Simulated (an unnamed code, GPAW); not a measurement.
## 1T-NiTe2 under honeycomb AsSb, AC: simulated STM images

Aim: Tersoff-Hamann images of 1T-NiTe2 under honeycomb AsSb, AC at several biases.

Program: GPAW 26.7.0 and the unnamed code. Level of theory: unnamed-code plane waves; layer without images along its normal, relaxation of atoms and in-plane cell, with D3(BJ) dispersion, in the first sound run; inputs show where later runs differ. Results are calculated unless marked as measured.

### 1. The structure

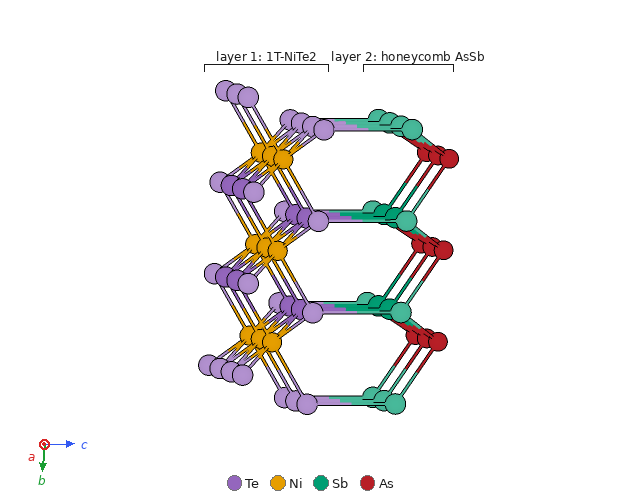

The cell as given, from the side, with the c axis across the page (tellurium purple, nickel orange, antimony teal, arsenic red). 2×2×1 cells are drawn. Some periodic images of atoms are drawn too.

The cell holds 5 atoms: 2 Te, 1 Ni, 1 Sb and 1 As. Cell: a = 3.820 Å, b = 3.820 Å, c = 25.174 Å, α = 90.0°, β = 90.0°, γ = 120.0°. Regions: layer 1: 1T-NiTe2, 3 atoms (2 Te and 1 Ni); layer 2: honeycomb AsSb, 2 atoms (1 Sb and 1 As). Vacuum lies along c.

Structure file:

```cif
data_structure
_symmetry_space_group_name_H-M 'P 1'
_symmetry_Int_Tables_number 1
_cell_length_a 3.8200
_cell_length_b 3.8200
_cell_length_c 25.1740
_cell_angle_alpha 90.000
_cell_angle_beta 90.000
_cell_angle_gamma 120.000
_cell_volume 318.13
loop_
_atom_site_label
_atom_site_type_symbol
_atom_site_fract_x
_atom_site_fract_y
_atom_site_fract_z
_atom_site_occupancy
Te1 Te 0.66667 0.33333 0.35751 1
Ni2 Ni 0.00000 0.00000 0.40725 1
Te3 Te 0.33333 0.66667 0.45698 1
Sb4 Sb 0.33333 0.66667 0.58211 1
As5 As 0.00000 0.00000 0.64249 1
```

### 2. Relaxation

Forces are removed first; all later runs use this geometry.

Contents of input.yaml:

```yaml
crystal:
  lattice:
    - [3.82, 0.0, 0.0]
    - [-1.91, 3.3082170425, 0.0]
    - [0.0, 0.0, 25.1739616618]
  atoms:
    - { symbol: Te, position: [0.6666666667, 0.3333333333, 0.3575122629] }
    - { symbol: Ni, position: [0.0, 0.0, 0.4072454296] }
    - { symbol: Te, position: [0.3333333333, 0.6666666667, 0.4569785962] }
    - { symbol: Sb, position: [0.3333333333, 0.6666666667, 0.5821078882] }
    - { symbol: As, position: [0.0, 0.0, 0.6424877371] }
  periodic: [true, true, false]
kpoints:
  mp_grid: { grid: [9, 9, 1] }
hamiltonian:
  xc: pbe
  dispersion: d3bj
scf:
  occupations: { method: fermi_dirac, width: 0.05 }
relax:
  f_tol: 0.01
  max_steps: 90
  cell: {}
```

Run with:

```console
$ dft run input.yaml --threads 4 --pin off --max-ram 8192MiB --backend cpu --events-out ev --progress --plain --runs-dir out
```

Numbers of over 12 decimals in the logs are rounded to 6 here.

The program printed:

```text
Warning: crystal.periodic: the lattice vector that does not repeat stood 0.000° off the slab's normal, 25.174 Å along it as the deck builds it. The run solves the slab on a vector along the normal, 38.148 Å long, with every atom where it was (on the deck's vector they left 18.00 Å outside them, and the widest stretch free of ions among them is 3.15 Å). A fractional position that the run reports is one of the run's ce [...]
crystal.periodic: the lattice vector that does not repeat stood 0.000° off the slab's normal, 25.174 Å along it as the deck builds it. The run solves the slab on a vector along the normal, 38.148 Å long, with every atom where it was (on the deck's vector they left 18.00 Å outside them, and the widest stretch free of ions among them is 3.15 Å). A fractional position that the run reports is one of the run's cell, which [...]
Engine: dft, x86_64-unknown-linux-gnu
Pseudopotentials: kind: paw
Pseudopotential: Te, paw, valence charge 16, recommended cutoff 420 eV (normal), Te.paw
Pseudopotential: Ni, paw, valence charge 18, recommended cutoff 420 eV (normal), Ni.paw
Pseudopotential: Sb, paw, valence charge 15, recommended cutoff 420 eV (normal), Sb.paw
Pseudopotential: As, paw, valence charge 15, recommended cutoff 420 eV (normal), As.paw
Functional definition: PBE
  parameter kappa = 0.804
  parameter beta = 0.066725
  exchange = pbe_x(kappa = kappa, mu = beta*pi^2/3)
  correlation = pbe_c(beta = beta)
Crystal: 5 atoms, lattice volume = 482.090 Å³
Basis set: ecut = 420 eV, 9415 PW (Γ), exchange–correlation on 54×54×512 points (8 copies of the dense FFT grid, shifted against one another)
Bands: 48, of which v1, the nominal top of the filled ones, is band 40 counted from 1 (39 counted from 0)
Symmetry: 6 space group operations
Space group: P3m1 (ITA 156), of the structure as read, at distance tolerance 7.8e-5 Å
k-points: 12 of 81 (time reversal used)
Non-local potential: Te, projectors of the file, l = 0: 2, l = 1: 2, l = 2: 2, l = 3: 2
Non-local potential: Ni, projectors of the file, l = 0: 3, l = 1: 2, l = 2: 3, l = 3: 1
Non-local potential: Sb, projectors of the file, l = 0: 2, l = 1: 2, l = 2: 2, l = 3: 2
Non-local potential: As, projectors of the file, l = 0: 2, l = 1: 2, l = 2: 3, l = 3: 1
PAW form: soft (Blöchl's): semilocal exchange-correlation on the pseudo side does not see the compensation charge
PAW one-centre angular grid: Te, 590 points (default); XC on 64 Gauss nodes
PAW one-centre angular grid: Ni, 590 points (default); XC on 64 Gauss nodes
PAW one-centre angular grid: Sb, 590 points (default); XC on 64 Gauss nodes
PAW one-centre angular grid: As, 590 points (default); XC on 64 Gauss nodes
Initial density: superposition of atomic densities (neutral atoms: chi_scale 0, normalization atom), corrected by the library's trained network
Initial wavefunctions: pseudopotential atomic-orbital guess
Functional: x = pbe(κ = 0.804, μ = 0.219515), c = pbe(β = 0.066725)
SCF iter   1: F=—  HF=-31142.127051 eV  |F-HF|=—  |Δ(HF+E_count)|=         —  Δρ=3.88e-3  dr2=4.18e-1  ethr=1.77e-3  ⟨swp⟩=16.2  Hψ=3521  notcnv=0  defer=6
preconditioner: auto → LDOS  [metal: Δε(μ)=0.109 eV  Ē_g=7.906 eV  σ=0.050 eV  W_gap=0.45  n_scr=78 (ndim 8)  ℏωp=9.6 eV  f_vac=0.715  D(μ)=2.33/eV (n_scr^D=10)  β→1.0]
SCF iter   2: F=—  HF=-31142.104372 eV  |F-HF|=—  |Δ(HF+E_count)|=   2.27e-2  Δρ=2.20e-3  dr2=5.85e-2  ethr=5.23e-4  ⟨swp⟩=3.7  Hψ=993  notcnv=0  defer=13
SCF iter   3: F=—  HF=-31142.100677 eV  |F-HF|=—  |Δ(HF+E_count)|=   3.70e-3  Δρ=1.46e-3  dr2=1.47e-2  ethr=7.31e-5  ⟨swp⟩=4.2  Hψ=1235  notcnv=0  defer=14
SCF iter   4: F=—  HF=-31142.099720 eV  |F-HF|=—  |Δ(HF+E_count)|=   9.56e-4  Δρ=2.09e-4  dr2=9.98e-4  ethr=1.84e-5  ⟨swp⟩=2.0  Hψ=750  notcnv=0  defer=13
SCF iter   5: F=—  HF=-31142.099881 eV  |F-HF|=—  |Δ(HF+E_count)|=   1.61e-4  Δρ=9.72e-5  dr2=9.91e-5  ethr=1.25e-6  ⟨swp⟩=2.9  Hψ=1022  notcnv=0  defer=13
SCF iter   6: F=—  HF=-31142.099965 eV  |F-HF|=—  |Δ(HF+E_count)|=   8.41e-5  Δρ=4.17e-5  dr2=8.61e-6  ethr=1.24e-7  ⟨swp⟩=3.1  Hψ=984  notcnv=0  defer=13
SCF iter   7: F=—  HF=-31142.099973 eV  |F-HF|=—  |Δ(HF+E_count)|=   7.66e-6  Δρ=1.97e-5  dr2=2.64e-6  ethr=1.08e-8  ⟨swp⟩=3.0  Hψ=1055  notcnv=0  defer=13
SCF iter   8: F=—  HF=-31142.099975 eV  |F-HF|=—  |Δ(HF+E_count)|=   1.55e-6  Δρ=5.78e-6  dr2=3.05e-7  ethr=3.29e-9  ⟨swp⟩=2.6  Hψ=834  notcnv=0  defer=13
SCF iter   9: F=-31142.099975 eV  HF=-31142.099975 eV  |F-HF|=7.94e-8  |Δ(HF+E_count)|=   8.74e-7  Δρ=1.37e-6  dr2=1.07e-8  ethr=1.25e-10  ⟨swp⟩=6.8  Hψ=2330  notcnv=0
SCF 1 converged in 9 iterations: F = -31142.099975 eV  dr2 = 1.07e-8
  greatest PAW one-centre occupation: 1.001 electrons in one spin orbital (limit 2), on the Ni atom at site 1 (counted from 0), in its partial waves of l = 1
relax step   1: F+E_penalty+E_count = -31142.09997548 eV  Δ(F+E_penalty+E_count) = +0.000e0 eV  max|allowed force component| = 6.289e-1 eV/Å  Δτ_max = 0.0000 Å  P = +1.763 N/m  Ω = 482.090 Å³  fix = [c, alpha, beta]  reactions: c +0.000 N/m  (9 SCF iters, dr2 threshold 1.00e-7 eV, accepted)
Crystal: 5 atoms, lattice volume = 485.818 Å³
Basis set: ecut = 420 eV, 9475 PW (Γ), exchange–correlation on 54×54×512 points (8 copies of the dense FFT grid, shifted against one another)
Initial density: handed on by an earlier stage of this run
Initial wavefunctions: those handed on with the density
iter 1 solved again at ethr=1.69e-4 eV; its pass at ethr=3.10e-3 eV (dr2=1.35e-1 eV) is discarded
SCF iter   1: F=—  HF=-31142.172165 eV  |F-HF|=—  |Δ(HF+E_count)|=         —  Δρ=7.26e-3  dr2=1.34e-1  ethr=1.69e-4  ⟨swp⟩=3.4  Hψ=3601  notcnv=0
preconditioner: auto → LDOS  [metal: Δε(μ)=0.018 eV  Ē_g=7.682 eV  σ=0.050 eV  W_gap=0.09  n_scr=78 (ndim 8)  ℏωp=9.5 eV  f_vac=0.705  D(μ)=3.60/eV (n_scr^D=14)  β→1.0]
SCF iter   2: F=—  HF=-31142.177619 eV  |F-HF|=—  |Δ(HF+E_count)|=   5.45e-3  Δρ=1.49e-3  dr2=2.07e-2  ethr=1.68e-4  ⟨swp⟩=4.2  Hψ=1170  notcnv=0
SCF iter   3: F=—  HF=-31142.175535 eV  |F-HF|=—  |Δ(HF+E_count)|=   2.08e-3  Δρ=9.63e-4  dr2=5.23e-3  ethr=2.59e-5  ⟨swp⟩=3.2  Hψ=1289  notcnv=0
SCF iter   4: F=—  HF=-31142.175022 eV  |F-HF|=—  |Δ(HF+E_count)|=   5.12e-4  Δρ=2.67e-4  dr2=7.27e-4  ethr=6.54e-6  ⟨swp⟩=2.8  Hψ=1088  notcnv=0  defer=1
SCF iter   5: F=—  HF=-31142.175100 eV  |F-HF|=—  |Δ(HF+E_count)|=   7.78e-5  Δρ=1.39e-4  dr2=1.31e-4  ethr=9.09e-7  ⟨swp⟩=2.7  Hψ=861  notcnv=0  defer=1
SCF iter   6: F=—  HF=-31142.175195 eV  |F-HF|=—  |Δ(HF+E_count)|=   9.44e-5  Δρ=5.27e-5  dr2=1.63e-5  ethr=1.64e-7  ⟨swp⟩=3.3  Hψ=1059  notcnv=0  defer=1
[...]
relax step   3: F+E_penalty+E_count = -31142.19341883 eV  Δ(F+E_penalty+E_count) = -1.821e-2 eV  max|allowed force component| = 1.455e-1 eV/Å  Δτ_max = 0.0988 Å  P = +0.032 N/m  Ω = 484.179 Å³  energy of the carried Pulay correction = -1.107e-4 eV  fix = [c, alpha, beta]  reactions: c +0.000 N/m  (9 SCF iters, dr2 threshold 5.00e-7 eV, accepted)
[... from here on, the SCF cycles and remarks between the steps are left out ...]
relax step   4: F+E_penalty+E_count = -31142.20244729 eV  Δ(F+E_penalty+E_count) = -9.028e-3 eV  max|allowed force component| = 1.350e-1 eV/Å  Δτ_max = 0.1254 Å  P = -0.363 N/m  Ω = 483.422 Å³  energy of the carried Pulay correction = -7.063e-5 eV  fix = [c, alpha, beta]  reactions: c -0.000 N/m  (8 SCF iters, dr2 threshold 5.00e-7 eV, accepted)
relax step   5: F+E_penalty+E_count = -31142.20757550 eV  Δ(F+E_penalty+E_count) = -5.128e-3 eV  max|allowed force component| = 5.944e-2 eV/Å  Δτ_max = 0.0584 Å  P = -0.492 N/m  Ω = 480.426 Å³  energy of the carried Pulay correction = +8.851e-5 eV  fix = [c, alpha, beta]  reactions: c -0.000 N/m  (8 SCF iters, dr2 threshold 5.00e-7 eV, accepted)
relax step   6: F+E_penalty+E_count = -31142.21011955 eV  Δ(F+E_penalty+E_count) = -2.544e-3 eV  max|allowed force component| = 8.192e-2 eV/Å  Δτ_max = 0.0259 Å  P = -0.421 N/m  Ω = 477.325 Å³  energy of the carried Pulay correction = +2.542e-4 eV  fix = [c, alpha, beta]  reactions: c -0.000 N/m  (7 SCF iters, dr2 threshold 2.21e-7 eV, accepted)
relax step   7: F+E_penalty+E_count = -31142.21532968 eV  Δ(F+E_penalty+E_count) = -5.210e-3 eV  max|allowed force component| = 8.012e-2 eV/Å  Δτ_max = 0.0707 Å  P = -0.303 N/m  Ω = 469.795 Å³  energy of the carried Pulay correction = +6.612e-4 eV  fix = [c, alpha, beta]  reactions: c -0.000 N/m  (7 SCF iters, dr2 threshold 4.19e-7 eV, accepted)
relax step   8: F+E_penalty+E_count = -31142.20829627 eV  Δ(F+E_penalty+E_count) = +7.033e-3 eV  max|allowed force component| = 1.684e-1 eV/Å  Δτ_max = 0.0831 Å  P = +0.470 N/m  Ω = 460.119 Å³  energy of the carried Pulay correction = +1.194e-3 eV  fix = [c, alpha, beta]  (7 SCF iters, dr2 threshold 4.01e-7 eV, rejected (line search))
relax step   9: F+E_penalty+E_count = -31142.21614184 eV  Δ(F+E_penalty+E_count) = -8.122e-4 eV  max|allowed force component| = 3.787e-2 eV/Å  Δτ_max = 0.0054 Å  P = -0.072 N/m  Ω = 468.129 Å³  energy of the carried Pulay correction = +7.521e-4 eV  fix = [c, alpha, beta]  reactions: c -0.000 N/m  (13 SCF iters, accepted)
relax step  10: F+E_penalty+E_count = -31142.21635659 eV  Δ(F+E_penalty+E_count) = -2.148e-4 eV  max|allowed force component| = 5.666e-3 eV/Å  Δτ_max = 0.0070 Å  P = +0.023 N/m  Ω = 466.782 Å³  energy of the carried Pulay correction = +8.258e-4 eV  fix = [c, alpha, beta]  reactions: c +0.000 N/m  (6 SCF iters, dr2 threshold 8.96e-8 eV, accepted)
Initial wavefunctions: pseudopotential atomic-orbital guess (no wavefunctions were taken with the density)
iter 1 solved again at ethr=1.23e-6 eV; its pass at ethr=3.10e-3 eV (dr2=9.86e-4 eV) is discarded
SCF iter   1: F=—  HF=-31142.215443 eV  |F-HF|=—  |Δ(HF+E_count)|=         —  Δρ=1.69e-5  dr2=2.28e-7  ethr=1.23e-6  ⟨swp⟩=6.2  Hψ=5683  notcnv=0
eigensolver tolerance schedule: the retry pair's looser diagonalisation over-reported the residual by 4326.09 of it (diagonalisation noise at an unbounded share of the residual, at the tolerance the schedule requests for it); recorded, not acted on — ethr = c·dr2/N_el stays at c = 1.0e-1
SCF iter   2: F=—  HF=-31142.215543 eV  |F-HF|=—  |Δ(HF+E_count)|=   1.00e-4  Δρ=7.25e-5  dr2=1.84e-5  ethr=2.85e-10  ⟨swp⟩=5.0  Hψ=1835  notcnv=0
SCF iter   3: F=—  HF=-31142.215539 eV  |F-HF|=—  |Δ(HF+E_count)|=   4.03e-6  Δρ=1.81e-5  dr2=1.95e-6  ethr=2.85e-10  ⟨swp⟩=3.5  Hψ=1193  notcnv=0
SCF iter   4: F=—  HF=-31142.215542 eV  |F-HF|=—  |Δ(HF+E_count)|=   2.43e-6  Δρ=1.93e-5  dr2=5.99e-6  ethr=2.85e-10  ⟨swp⟩=3.4  Hψ=1239  notcnv=0  recentre
SCF iter   5: F=—  HF=-31142.215541 eV  |F-HF|=—  |Δ(HF+E_count)|=   9.02e-7  Δρ=7.68e-6  dr2=3.40e-7  ethr=2.85e-10  ⟨swp⟩=3.3  Hψ=1260  notcnv=0
SCF iter   6: F=—  HF=-31142.215541 eV  |F-HF|=—  |Δ(HF+E_count)|=   4.02e-7  Δρ=9.69e-7  dr2=3.22e-9  ethr=2.85e-10  ⟨swp⟩=2.6  Hψ=785  notcnv=0
SCF iter   7: F=—  HF=-31142.215541 eV  |F-HF|=—  |Δ(HF+E_count)|=   3.60e-7  Δρ=5.13e-7  dr2=7.94e-10  ethr=4.03e-12  ⟨swp⟩=4.2  Hψ=1251  notcnv=0
SCF iter   8: F=—  HF=-31142.215541 eV  |F-HF|=—  |Δ(HF+E_count)|=   6.15e-8  Δρ=3.41e-7  dr2=4.11e-10  ethr=1.00e-12  ⟨swp⟩=2.7  Hψ=1117  notcnv=0
SCF iter   9: F=—  HF=-31142.215541 eV  |F-HF|=—  |Δ(HF+E_count)|=   1.08e-9  Δρ=1.18e-7  dr2=4.83e-11  ethr=1.00e-12  ⟨swp⟩=1.8  Hψ=674  notcnv=0
SCF iter  10: F=-31142.215541 eV  HF=-31142.215541 eV  |F-HF|=3.82e-10  |Δ(HF+E_count)|=   1.14e-9  Δρ=5.41e-8  dr2=1.17e-11  ethr=1.00e-12  ⟨swp⟩=9.8  Hψ=3276  notcnv=0
SCF 11 converged in 10 iterations: F = -31142.215541 eV  dr2 = 1.17e-11
relax step  11: F+E_penalty+E_count = -31142.21554148 eV  Δ(F+E_penalty+E_count) = +8.151e-4 eV  max|allowed force component| = 5.580e-3 eV/Å  Δτ_max = 0.0000 Å  P = +0.024 N/m  Ω = 466.782 Å³  fix = [c, alpha, beta]  reactions: c +0.000 N/m  stress off target by 2.36e-2 N/m on what of the cell is left free  SCF on the basis re-selected at this cell (its energy is not comparable with the rows above)  (10 SCF iters)
basis re-selected at this cell: Δ(F+E_penalty+E_count) = +8.151e-4 eV, ΔP = +0.001 N/m vs the last step (what re-selecting the basis moved, of the pressure what is left beyond the Pulay correction that the steps carried, after the strain that the cell walked since its last selection, with what the two solves' SCF thresholds leave and, on support functions, any second-order correction that the steps lacked; it is no m [...]
SCF converged after 10 iterations
Free energy (F): -31142.215541 eV
Harris-Foulkes:  -31142.215541 eV  (|F-HF|=3.82e-10)
Internal energy: -31142.198721 eV  (E = F + TS)
E sigma→0 (E₀):  -31142.207131 eV
Entropy (-TS):   -0.016821 eV (-3.364 meV/atom)
Fermi energy:    -4.498805 eV
--- Per-component energies (eV) ---
  E_band       = -2498.713706
  E_kinetic    = 954.657235
  E_local      = -295333.130742  (includes V_loc(G=0)·N_el)
  E_nonlocal   = -292.196661
  E_hartree    = 147107.189511
  E_xc         = -550.689004
  E_vxc        = -492.476977  (∫ρ·V_xc dr)
  E_paw        = -17366.206410  (= ΣΔE_a)
  E_vpaw       = -1549.946213  (= ΣTr[D̂ρ^β])
  E_aug_tail   = 0.000114  (compensation charges beyond the density's cutoff)
  E_ewald      = 134339.827449
  E_disp       = -1.650213  (pairwise vdW)
  E_smearing   = -0.016821  (= −TS)
  E_closure    = -0.000000  (closes the sum)
  Σ components = -31142.215541   (vs F -31142.215541, Δ=0.00e0)
--- Forces (eV/Å), atoms counted from 1 ---
  atom   1  Te     0.00000000     0.00000000     0.00558003
  atom   2  Ni    -0.00000000    -0.00000000    -0.00351805
  atom   3  Te     0.00000000    -0.00000000    -0.00388293
  atom   4  Sb     0.00000000    -0.00000000     0.00463981
  atom   5  As     0.00000000     0.00000000    -0.00281885
  max |Σ_I F_I| component: 8.02e-9 eV/Å
--- 2D stress c σ (N/m, compression-positive) ---
        0.023577      -0.000000       0.000000
        0.000000       0.023577      -0.000000
        0.000000      -0.000000       0.000000
  P = ½ c Tr σ = 0.0236 N/m
--- Relaxed structure (10 steps of the walk, 9 accepted, 1 SCFs on fresh bases) ---
  F+E_penalty+E_count = -31142.21554148 eV   max|allowed force component| = 5.580e-3 eV/Å   (the final SCF, on the basis selected at the relaxed cell)
  cell:  # Å, volume = 466.7822 Å³
    - [3.758862, -4.525119965480444e-18, 0]
    - [-1.879431, 3.255270, 0]
    - [0, 0, 38.147923]
  atoms:
    - { symbol: Te, position: [0.666667, 0.333333, 0.223689] }
    - { symbol: Ni, position: [-7.401486830726665e-18, -1.7023419709540454e-17, 0.259801] }
    - { symbol: Te, position: [0.333333, 0.666667, 0.295708] }
    - { symbol: Sb, position: [0.333333, 0.666667, 0.397351] }
    - { symbol: As, position: [-7.401486830726667e-18, -1.702341970954042e-17, 0.437795] }
```

It took 4.3 min on 4 threads of Intel Xeon Platinum 8488C (Sapphire Rapids), shared host; peak memory 1.1 GiB.

This run has no spin polarisation, although Ni can carry a moment.

Step by step:

| step | energy less that of the first step (eV) | largest force component (eV/Å) | volume (Å³) |
| --- | --- | --- | --- |
| 1 | 0.0000 | 0.6289 | 482.09 |
| 2 | -0.0752 | 0.3744 | 485.82 |
| 3 | -0.0934 | 0.1455 | 484.18 |
| 4 | -0.1025 | 0.1350 | 483.42 |
| 5 | -0.1076 | 0.0594 | 480.43 |
| 6 | -0.1101 | 0.0819 | 477.33 |
| 7 | -0.1154 | 0.0801 | 469.79 |
| 8 | -0.1083 | 0.1684 | 460.12 |
| 9 | -0.1162 | 0.0379 | 468.13 |
| 10 | -0.1164 | 0.0057 | 466.78 |
| 11* | -0.1156 | 0.0056 | 466.78 |

Relaxation steps marked * repeat the geometry before them on a plane-wave basis chosen anew for their cell, so energy and pressure can jump there. Relaxation step 8 was tried and not accepted.

Forces are held to the 6 operations that the run works with; a distortion that breaks them can't arise in this run.

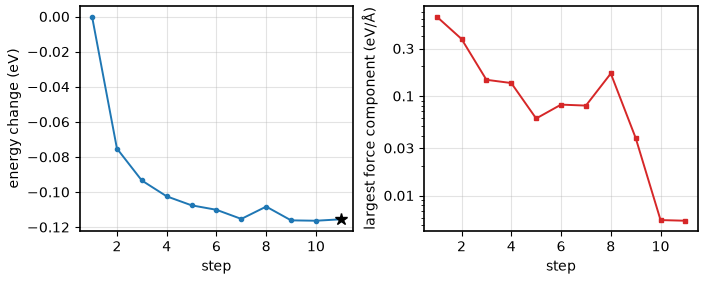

Energy and largest force along the relaxation. Stars mark steps on a basis chosen anew.

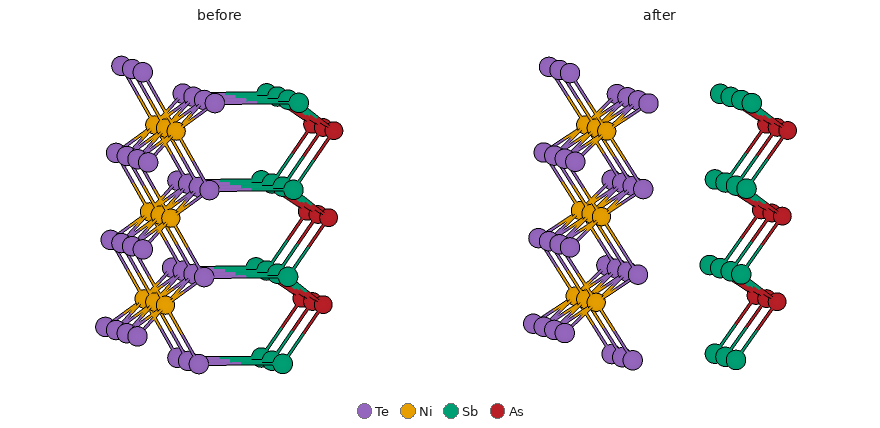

Before and after, at one scale.

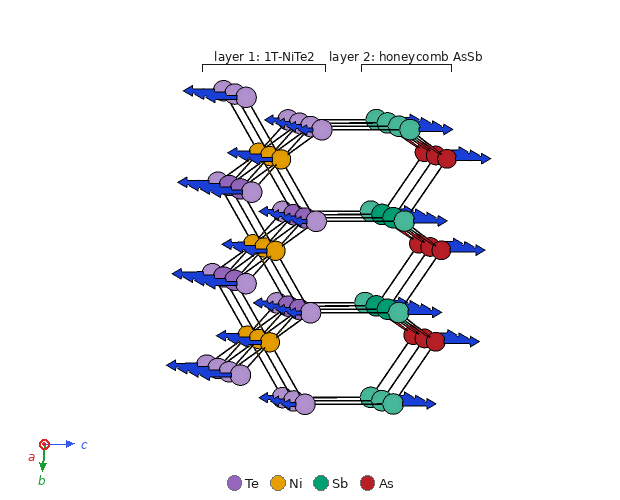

Displacements in the relaxation, exaggerated, measured against the changing cell; the longest in the cell stands for 0.53 Å. 2×2×1 cells are drawn. Some periodic images of atoms are drawn too.

| cell as run | before | after | change |
| --- | --- | --- | --- |
| a (Å) | 3.820 | 3.759 | -1.6 % |
| b (Å) | 3.820 | 3.759 | -1.6 % |

The atoms that moved most (Å, along periodic axes as changes of fractional coordinates times the final cell, across vacuum about the mean position):

| atom | dx | dy | dz | length |
| --- | --- | --- | --- | --- |
| As5 | 0.000 | 0.000 | 0.527 | 0.527 |
| Sb4 | 0.000 | 0.000 | 0.504 | 0.504 |
| Te1 | 0.000 | 0.000 | -0.467 | 0.467 |
| Ni2 | 0.000 | 0.000 | -0.341 | 0.341 |
| Te3 | 0.000 | 0.000 | -0.223 | 0.223 |

Final coordinates:

```xyz
5
Lattice="3.7589 0.0000 0.0000 -1.8794 3.2553 0.0000 0.0000 0.0000 38.1479" Properties=species:S:1:pos:R:3
Te    1.8794    1.0851    8.5333
Ni    0.0000    0.0000    9.9109
Te    0.0000    2.1702   11.2806
Sb    0.0000    2.1702   15.1581
As    0.0000    0.0000   16.7010
```

Numbers from this step:

```yaml
free_energy: -31142.2155 eV
smearing_term_ts: 0.01682 eV
symmetry_operations: 6
```

The relaxation lowered the energy of the cell by 0.116 eV.

[end of part 1 of 3]

[Logs are printed without paths, hosts, clocks, repeated set-up lines and the standing remarks that a program may print on its own settings, such as how far it seeks lower states.]

[Hosts, paths, dates, database ids (printed as entryN), source tags and the programs' standing remarks are cut or masked in the printed files.]
